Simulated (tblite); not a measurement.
# Geometry relaxation of C$_{2}$H$_{7}$F$_{3}$OSi$_{2}$ (part 2 of 4)

The same run, continued: C$_{2}$H$_{7}$F$_{3}$OSi$_{2}$; GFN2-xTB geometry optimisation, gas phase (tblite 0.8.0). 

Geometry of the input (Å):
```
C  -1.0414  1.7111  -0.4280
Si -0.2253  0.0374  -0.3499
O  0.7599  -0.1083  1.0532
Si 2.3915  -0.4069  0.7205
C  -1.6160  -1.2060  -0.1142
F  -2.4226  -0.6973  0.8935
F  -2.3913  -1.3050  -1.2660
F  -1.0363  -2.4065  0.2316
H  -2.1370  1.6288  -0.2422
H  -0.6503  2.3274  0.4175
H  -0.8638  2.1923  -1.4013
H  0.4983  -0.2046  -1.5867
H  2.6285  -1.6786  0.0403
H  3.0502  0.6430  -0.0404
H  3.0513  -0.5188  2.0502
```

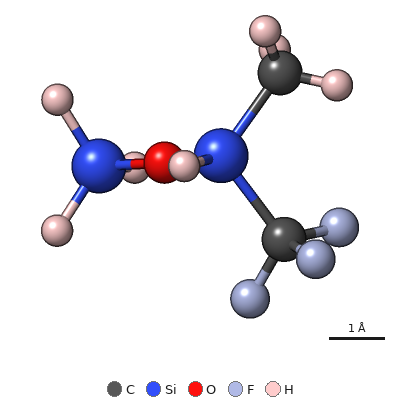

Figure 1. The geometry at step 46 of the log (ball-and-stick view, seen at a tilt).

**Trajectory as extended XYZ, continued**
```
15
Properties=species:S:1:pos:R:3:forces:R:3 step=28 energy=-807.80409
C    -1.0437    1.8098   -0.3711    0.0700  -0.1130   0.0170
Si   -0.2666    0.0890   -0.5547   -0.0740   0.0160  -0.1610
O     1.0102   -0.1154    0.3987   -0.0760  -0.0370   0.0370
Si    2.5732   -0.4381    0.7928    0.0230   0.0370  -0.2310
C    -1.6296   -1.2316   -0.0631    0.1360   0.0390   0.0080
F    -2.4371   -0.9047    0.9681    0.0910   0.0380  -0.0320
F    -2.4566   -1.4505   -1.1117   -0.0090  -0.0090   0.0360
F    -1.1019   -2.4333    0.2454   -0.0240  -0.0300   0.0180
H    -2.1141    1.7659   -0.1880    0.0030  -0.0370  -0.1020
H    -0.6060    2.3555    0.4595    0.0790   0.0240  -0.0190
H    -0.8749    2.3825   -1.2801   -0.0630   0.0370   0.1100
H     0.0785   -0.3162   -1.9238   -0.0370   0.0580   0.1240
H     2.9032   -1.7376    0.2131   -0.0180   0.0010   0.0590
H     3.3533    0.6247    0.1479   -0.0470  -0.0350   0.0790
H     2.6078   -0.3920    2.2452   -0.0520   0.0110   0.0550
15
Properties=species:S:1:pos:R:3:forces:R:3 step=30 energy=-807.81484
C    -1.0361    1.8023   -0.3674    0.0090  -0.0170   0.0080
Si   -0.2779    0.0850   -0.5967    0.0350   0.0100  -0.0810
O     1.0075   -0.1253    0.3435   -0.0080  -0.0540   0.0680
Si    2.5587   -0.4349    0.7879    0.0940  -0.0010  -0.0980
C    -1.6257   -1.2326   -0.0681    0.0790  -0.0340   0.0020
F    -2.3966   -0.8829    0.9843    0.0470   0.0550  -0.0770
F    -2.4838   -1.4812   -1.0855   -0.0100   0.0650   0.0600
F    -1.0955   -2.4285    0.2519    0.0550  -0.0660   0.0270
H    -2.1062    1.7600   -0.1860   -0.0200  -0.0120  -0.0590
H    -0.5892    2.3299    0.4711    0.0460  -0.0130  -0.0240
H    -0.8707    2.3954   -1.2623   -0.0420   0.0610   0.0620
H     0.0704   -0.2870   -1.9702   -0.0640   0.0030   0.0750
H     2.8999   -1.7519    0.2459   -0.0260   0.0980   0.0440
H     3.3585    0.6403    0.1828   -0.0930  -0.1030   0.0440
H     2.5824   -0.3807    2.2471   -0.1030   0.0100  -0.0520
15
Properties=species:S:1:pos:R:3:forces:R:3 step=32 energy=-807.82085
C    -1.0321    1.7995   -0.3663   -0.0280   0.0430   0.0010
Si   -0.2832    0.0851   -0.6208    0.0750  -0.0190   0.0940
O     1.0028   -0.1333    0.3195    0.0550  -0.0480   0.0090
Si    2.5533   -0.4321    0.7775   -0.0080  -0.0300   0.1120
C    -1.6179   -1.2349   -0.0697    0.0190  -0.0530  -0.0050
F    -2.3736   -0.8715    0.9879    0.0400   0.0610  -0.0210
F    -2.4956   -1.4920   -1.0683    0.0120   0.0570   0.0210
F    -1.0879   -2.4297    0.2559    0.0640  -0.0350   0.0130
H    -2.1026    1.7581   -0.1869   -0.0150  -0.0050  -0.0170
H    -0.5771    2.3139    0.4765    0.0120  -0.0260  -0.0110
H    -0.8714    2.4091   -1.2498   -0.0150   0.0600   0.0180
H     0.0484   -0.2765   -1.9926   -0.0190  -0.0370  -0.0570
H     2.9095   -1.7542    0.2697   -0.0230   0.0460  -0.0260
H     3.3700    0.6397    0.2059   -0.0650  -0.0250  -0.0490
H     2.5529   -0.3730    2.2395   -0.1040   0.0110  -0.0820
15
Properties=species:S:1:pos:R:3:forces:R:3 step=35 energy=-807.82721
C    -1.0284    1.8012   -0.3653    0.0100  -0.0300  -0.0330
Si   -0.2820    0.0835   -0.6467   -0.0070   0.0050   0.0000
O     1.0126   -0.1510    0.2762    0.0110  -0.0110  -0.0480
Si    2.5501   -0.4331    0.7790   -0.0620   0.0000   0.0300
C    -1.6030   -1.2444   -0.0703    0.0010   0.0610   0.0140
F    -2.3388   -0.8533    0.9923    0.0670   0.0060   0.0660
F    -2.5097   -1.5009   -1.0415    0.0660  -0.0170  -0.0410
F    -1.0718   -2.4378    0.2635   -0.0110   0.0500  -0.0220
H    -2.0995    1.7582   -0.1875    0.0120  -0.0110   0.0350
H    -0.5614    2.2928    0.4837   -0.0330  -0.0170   0.0420
H    -0.8745    2.4402   -1.2292    0.0250  -0.0070  -0.0260
H     0.0095   -0.2709   -2.0335    0.0030  -0.0140   0.0210
H     2.9233   -1.7533    0.2982    0.0150  -0.0670  -0.0770
H     3.3791    0.6353    0.2311   -0.0180   0.0380  -0.0960
H     2.4901   -0.3585    2.2281   -0.0780   0.0140   0.1350
15
Properties=species:S:1:pos:R:3:forces:R:3 step=37 energy=-807.83173
C    -1.0252    1.7996   -0.3642    0.0200  -0.0090  -0.0130
Si   -0.2825    0.0810   -0.6669   -0.0190   0.0390  -0.0660
O     1.0303   -0.1613    0.2265   -0.0330  -0.0050  -0.0100
Si    2.5475   -0.4352    0.7910   -0.0090   0.0050  -0.0690
C    -1.5981   -1.2456   -0.0701    0.0330   0.0640   0.0120
F    -2.3137   -0.8442    1.0027    0.0360   0.0020   0.0450
F    -2.5182   -1.5125   -1.0257    0.0610   0.0100  -0.0160
F    -1.0635   -2.4365    0.2668    0.0080   0.0400  -0.0200
H    -2.0965    1.7606   -0.1847    0.0220  -0.0340   0.0410
H    -0.5549    2.2792    0.4911   -0.0440  -0.0400   0.0330
H    -0.8736    2.4567   -1.2155    0.0440  -0.0480  -0.0380
H    -0.0108   -0.2659   -2.0626   -0.0100  -0.0050   0.0790
H     2.9282   -1.7586    0.3086    0.0080   0.0220  -0.0010
H     3.3789    0.6380    0.2400   -0.0510  -0.0440  -0.0180
H     2.4478   -0.3472    2.2412   -0.0650   0.0020   0.0410
15
Properties=species:S:1:pos:R:3:forces:R:3 step=39 energy=-807.83599
C    -1.0206    1.7958   -0.3655    0.0050   0.0440   0.0370
Si   -0.2821    0.0819   -0.6903   -0.0510   0.0300  -0.0460
O     1.0395   -0.1762    0.1820   -0.0520   0.0140   0.0070
Si    2.5365   -0.4362    0.7976    0.0460  -0.0220  -0.0430
C    -1.5859   -1.2411   -0.0705    0.0120   0.0120   0.0220
F    -2.2762   -0.8271    1.0148   -0.0070  -0.0130   0.0080
F    -2.5214   -1.5216   -1.0074    0.0400   0.0590   0.0190
F    -1.0495   -2.4303    0.2685    0.0450   0.0300  -0.0070
H    -2.0912    1.7571   -0.1799    0.0230  -0.0400   0.0130
H    -0.5492    2.2539    0.5016   -0.0360  -0.0170   0.0100
H    -0.8692    2.4709   -1.2033    0.0450  -0.0690  -0.0150
H    -0.0345   -0.2590   -2.0865    0.0170  -0.0240  -0.0100
H     2.9340   -1.7598    0.3215    0.0000   0.0550   0.0440
H     3.3725    0.6351    0.2472   -0.0460  -0.0490   0.0190
H     2.3928   -0.3354    2.2482   -0.0390  -0.0090  -0.0590
15
Properties=species:S:1:pos:R:3:forces:R:3 step=42 energy=-807.83959
C    -1.0166    1.7953   -0.3650    0.0000  -0.0280   0.0260
Si   -0.2860    0.0858   -0.7132    0.0080  -0.0230   0.0000
O     1.0361   -0.1884    0.1533    0.0090   0.0240  -0.0210
Si    2.5241   -0.4373    0.7956   -0.0340  -0.0020   0.0080
C    -1.5720   -1.2351   -0.0686    0.0060   0.0100   0.0180
F    -2.2422   -0.8115    1.0256   -0.0360  -0.0370   0.0090
F    -2.5199   -1.5219   -0.9895   -0.0150   0.0440   0.0170
F    -1.0292   -2.4211    0.2691    0.0440   0.0180   0.0050
H    -2.0851    1.7490   -0.1740   -0.0120   0.0000  -0.0270
H    -0.5458    2.2271    0.5138    0.0010   0.0570   0.0170
H    -0.8603    2.4778   -1.1955    0.0170  -0.0270   0.0290
H    -0.0590   -0.2560   -2.1102    0.0360  -0.0230  -0.0510
H     2.9452   -1.7560    0.3405    0.0010  -0.0280   0.0130
H     3.3694    0.6266    0.2568   -0.0100   0.0230  -0.0090
H     2.3369   -0.3264    2.2394   -0.0140  -0.0090  -0.0330
15
Properties=species:S:1:pos:R:3:forces:R:3 step=44 energy=-807.84136
C    -1.0141    1.7941   -0.3604    0.0040  -0.0640  -0.0180
Si   -0.2886    0.0859   -0.7258    0.0680  -0.0180  -0.0010
O     1.0363   -0.1905    0.1360    0.0320   0.0130  -0.0320
Si    2.5174   -0.4389    0.7944   -0.0500   0.0240  -0.0230
C    -1.5666   -1.2318   -0.0649    0.0190   0.0280   0.0000
F    -2.2318   -0.8101    1.0322   -0.0270  -0.0250   0.0350
F    -2.5198   -1.5170   -0.9793   -0.0450  -0.0080  -0.0110
F    -1.0165   -2.4151    0.2699    0.0200   0.0030  -0.0040
H    -2.0827    1.7445   -0.1736   -0.0280   0.0210  -0.0270
H    -0.5461    2.2229    0.5209    0.0120   0.0420   0.0210
H    -0.8533    2.4763   -1.1893    0.0010   0.0150   0.0230
H    -0.0630   -0.2573   -2.1270    0.0070  -0.0020   0.0330
H     2.9483   -1.7571    0.3511    0.0010  -0.0480  -0.0010
H     3.3644    0.6258    0.2611    0.0000   0.0260  -0.0110
H     2.3118   -0.3235    2.2328   -0.0130  -0.0070   0.0170
15
Properties=species:S:1:pos:R:3:forces:R:3 step=46 energy=-807.84262
C    -1.0112    1.7900   -0.3565    0.0050  -0.0030  -0.0140
Si   -0.2875    0.0846   -0.7405    0.0240   0.0090   0.0100
O     1.0449   -0.1939    0.1068    0.0340   0.0000  -0.0180
Si    2.5109   -0.4398    0.7962   -0.0070   0.0110  -0.0270
C    -1.5617   -1.2289   -0.0624   -0.0180   0.0020  -0.0030
F    -2.2199   -0.8091    1.0401    0.0020  -0.0070   0.0210
F    -2.5248   -1.5173   -0.9668   -0.0100  -0.0160  -0.0010
F    -1.0050   -2.4099    0.2710    0.0070   0.0040  -0.0210
H    -2.0814    1.7435   -0.1747   -0.0050   0.0070  -0.0170
H    -0.5444    2.2187    0.5275   -0.0090  -0.0150  -0.0090
H    -0.8483    2.4793   -1.1791    0.0030   0.0170   0.0030
H    -0.0694   -0.2566   -2.1447   -0.0080   0.0040   0.0650
H     2.9500   -1.7608    0.3616   -0.0110  -0.0080   0.0190
H     3.3592    0.6273    0.2666    0.0010   0.0060   0.0090
H     2.2841   -0.3191    2.2328   -0.0070  -0.0110  -0.0180
15
Properties=species:S:1:pos:R:3:forces:R:3 step=48 energy=-807.84323
C    -1.0095    1.7881   -0.3562   -0.0070   0.0370   0.0000
Si   -0.2856    0.0850   -0.7485   -0.0420   0.0050   0.0370
O     1.0531   -0.1972    0.0859    0.0060   0.0050  -0.0230
Si    2.5075   -0.4396    0.7969    0.0340  -0.0100   0.0010
C    -1.5592   -1.2274   -0.0619   -0.0250  -0.0140   0.0060
F    -2.2108   -0.8080    1.0452    0.0110   0.0020   0.0090
F    -2.5291   -1.5207   -0.9582    0.0110   0.0010   0.0030
F    -0.9987   -2.4073    0.2703    0.0110   0.0040  -0.0240
H    -2.0806    1.7446   -0.1756    0.0120  -0.0100  -0.0150
H    -0.5427    2.2122    0.5305   -0.0140  -0.0240  -0.0070
H    -0.8462    2.4850   -1.1723    0.0130   0.0050  -0.0100
H    -0.0790   -0.2555   -2.1520    0.0030  -0.0050   0.0230
H     2.9527   -1.7624    0.3701   -0.0180   0.0120   0.0280
H     3.3595    0.6272    0.2719    0.0030   0.0040   0.0170
H     2.2642   -0.3160    2.2321    0.0010  -0.0120  -0.0470
15
Properties=species:S:1:pos:R:3:forces:R:3 step=51 energy=-807.84542
C    -1.0015    1.7870   -0.3543   -0.0130   0.0310   0.0060
Si   -0.2891    0.0883   -0.7818   -0.0570  -0.0240   0.0570
O     1.0849   -0.2103   -0.0116   -0.0220   0.0100  -0.0390
Si    2.4928   -0.4397    0.7922    0.0080  -0.0060   0.0220
C    -1.5484   -1.2215   -0.0553    0.0290  -0.0160   0.0200
F    -2.1661   -0.8046    1.0727    0.0190   0.0060  -0.0100
F    -2.5441   -1.5309   -0.9160    0.0170   0.0250  -0.0050
F    -0.9629   -2.3937    0.2626   -0.0010  -0.0200  -0.0080
H    -2.0734    1.7442   -0.1813   -0.0100  -0.0060  -0.0160
H    -0.5393    2.1789    0.5479    0.0030   0.0020   0.0340
H    -0.8295    2.5105   -1.1446    0.0270  -0.0100  -0.0310
H    -0.1248   -0.2543   -2.1876    0.0050  -0.0070  -0.0210
H     2.9669   -1.7689    0.4221   -0.0270   0.0120  -0.0010
H     3.3653    0.6273    0.3043    0.0060   0.0020   0.0150
H     2.1647   -0.3043    2.2090    0.0150   0.0000  -0.0220
15
Properties=species:S:1:pos:R:3:forces:R:3 step=53 energy=-807.84606
C    -0.9982    1.7887   -0.3527   -0.0020  -0.0050   0.0020
Si   -0.2934    0.0887   -0.7913    0.0180   0.0000  -0.0010
O     1.0957   -0.2146   -0.0495    0.0140   0.0020  -0.0100
Si    2.4864   -0.4405    0.7891   -0.0530   0.0190  -0.0030
C    -1.5419   -1.2199   -0.0502    0.0270  -0.0090   0.0020
F    -2.1474   -0.8038    1.0845    0.0170  -0.0060  -0.0050
F    -2.5460   -1.5305   -0.9006    0.0080   0.0180   0.0000
F    -0.9487   -2.3901    0.2587   -0.0110  -0.0320   0.0080
H    -2.0707    1.7416   -0.1856   -0.0210   0.0240  -0.0170
H    -0.5402    2.1693    0.5570   -0.0020   0.0020   0.0180
H    -0.8202    2.5190   -1.1359    0.0190  -0.0250  -0.0110
H    -0.1379   -0.2559   -2.2000   -0.0180   0.0070   0.0200
H     2.9680   -1.7724    0.4416   -0.0240   0.0060  -0.0170
H     3.3638    0.6291    0.3161    0.0090  -0.0060   0.0140
H     2.1263   -0.3007    2.1969    0.0180   0.0050  -0.0010
15
Properties=species:S:1:pos:R:3:forces:R:3 step=55 energy=-807.84657
C    -0.9997    1.7900   -0.3526   -0.0030  -0.0130   0.0070
Si   -0.2942    0.0883   -0.7837    0.0240   0.0230  -0.0300
O     1.0936   -0.2115   -0.0402    0.0110   0.0020   0.0020
Si    2.4879   -0.4400    0.7889   -0.0160   0.0130  -0.0140
C    -1.5421   -1.2216   -0.0496    0.0030  -0.0140  -0.0080
F    -2.1533   -0.8068    1.0819    0.0140  -0.0090   0.0130
F    -2.5424   -1.5267   -0.9068    0.0040   0.0110   0.0010
F    -0.9540   -2.3944    0.2585   -0.0080  -0.0250   0.0110
H    -2.0728    1.7429   -0.1878   -0.0090   0.0310  -0.0160
H    -0.5427    2.1756    0.5562   -0.0130  -0.0030  -0.0040
H    -0.8197    2.5145   -1.1413    0.0140  -0.0230   0.0050
H    -0.1311   -0.2574   -2.1912   -0.0250   0.0070   0.0120
H     2.9625   -1.7721    0.4343   -0.0150   0.0020  -0.0160
H     3.3629    0.6302    0.3127    0.0130  -0.0080   0.0130
H     2.1408   -0.3029    2.1988    0.0060   0.0080   0.0240
15
Properties=species:S:1:pos:R:3:forces:R:3 step=58 energy=-807.84808
C    -0.9983    1.7911   -0.3492    0.0140  -0.0110  -0.0050
Si   -0.2966    0.0916   -0.7964    0.0090  -0.0340   0.0190
O     1.1167   -0.2138   -0.1030    0.0230   0.0200   0.0540
Si    2.4760   -0.4364    0.7869   -0.0140  -0.0110   0.0010
C    -1.5291   -1.2260   -0.0430   -0.0330   0.0050   0.0160
F    -2.1246   -0.8127    1.0989    0.0360  -0.0140  -0.0020
F    -2.5445   -1.5225   -0.8867    0.0380  -0.0030   0.0150
F    -0.9415   -2.4023    0.2550   -0.0190   0.0200  -0.0160
H    -2.0748    1.7553   -0.2010    0.0160   0.0100  -0.0110
H    -0.5486    2.1624    0.5704   -0.0300  -0.0020  -0.0360
H    -0.7998    2.5184   -1.1316    0.0150  -0.0120   0.0380
H    -0.1622   -0.2580   -2.2033   -0.0230   0.0100  -0.0390
H     2.9562   -1.7736    0.4535   -0.0250   0.0280  -0.0090
H     3.3708    0.6293    0.3363   -0.0070  -0.0140   0.0150
H     2.0959   -0.2948    2.1913   -0.0010   0.0080  -0.0410
15
Properties=species:S:1:pos:R:3:forces:R:3 step=60 energy=-807.84942
C    -0.9936    1.7872   -0.3467    0.0160  -0.0200  -0.0220
Si   -0.2959    0.0925   -0.8158   -0.0240  -0.0680   0.0130
O     1.1327   -0.2202   -0.1576    0.0200   0.0340   0.0430
Si    2.4579   -0.4352    0.7834    0.0050   0.0030   0.0170
C    -1.5126   -1.2261   -0.0366    0.0020   0.0310   0.0210
F    -2.0807   -0.8092    1.1182    0.0160  -0.0170  -0.0060
F    -2.5447   -1.5189   -0.8597    0.0120  -0.0180   0.0190
F    -0.9227   -2.4037    0.2521   -0.0170   0.0200  -0.0290
H    -2.0716    1.7606   -0.2127   -0.0040  -0.0120  -0.0150
H    -0.5544    2.1409    0.5832   -0.0040   0.0070   0.0070
H    -0.7789    2.5244   -1.1140    0.0220   0.0200   0.0090
H    -0.1938   -0.2540   -2.2269   -0.0140   0.0160  -0.0170
H     2.9488   -1.7725    0.4770   -0.0170  -0.0100  -0.0240
H     3.3693    0.6265    0.3606   -0.0030   0.0040   0.0020
H     2.0359   -0.2843    2.1736   -0.0100   0.0100  -0.0180
15
Properties=species:S:1:pos:R:3:forces:R:3 step=62 energy=-807.85018
C    -0.9867    1.7812   -0.3452    0.0110   0.0040  -0.0130
Si   -0.2963    0.0892   -0.8373    0.0370  -0.0150  -0.0040
O     1.1508   -0.2262   -0.2177    0.0000   0.0400   0.0420
Si    2.4373   -0.4342    0.7802   -0.0180   0.0150  -0.0130
C    -1.4936   -1.2238   -0.0282    0.0070   0.0030   0.0060
F    -2.0283   -0.8042    1.1410   -0.0140  -0.0160  -0.0100
F    -2.5444   -1.5159   -0.8269   -0.0170  -0.0090   0.0390
F    -0.9005   -2.4026    0.2468    0.0010  -0.0020  -0.0200
H    -2.0670    1.7630   -0.2275    0.0030  -0.0220  -0.0240
H    -0.5611    2.1162    0.5983    0.0040  -0.0140   0.0080
H    -0.7539    2.5334   -1.0925    0.0220   0.0100  -0.0040
H    -0.2268   -0.2478   -2.2542   -0.0100   0.0130   0.0230
H     2.9376   -1.7734    0.5028   -0.0140  -0.0230  -0.0290
H     3.3633    0.6254    0.3866    0.0010   0.0090  -0.0050
H     1.9652   -0.2722    2.1518   -0.0140   0.0080   0.0050
```

The GFN2-xTB geometry optimisation behind this (15 atoms in its input) needed 0.78 s of wall time on one thread of Arm Neoverse V2, with a peak memory of 0.18 GiB. The host was shared with other jobs.
